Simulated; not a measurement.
# Mo on the C site in C: how the atoms around it move

Mo on the C site in C, a crystal with space group Fd3̄m: neutral, in a supercell of 128 atoms. The atoms were relaxed with PBEsol.

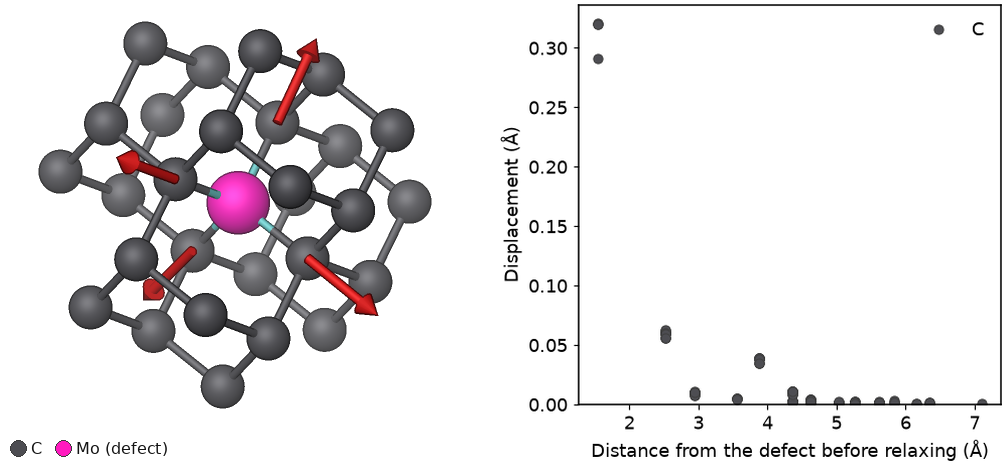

Left: the surroundings of the defect before relaxing, with arrows 5 times as long as the displacements. Right: how far each other atom moves.

The nearest neighbours of the Mo atom are four C. Their distance from it grows from 1.54 to 1.85 Å on average. The largest displacement of another atom is 0.32 Å; beyond 5.0 Å, half the shortest distance between a defect and its periodic image, no atom moves by more than 0.01 Å.

Measured cost: 1.8 min on 4 threads of Arm Neoverse V2, shared host (relaxation of atoms, PBEsol, MoC127, 128 atoms, k-mesh 1×1×1, cutoff 420 eV).
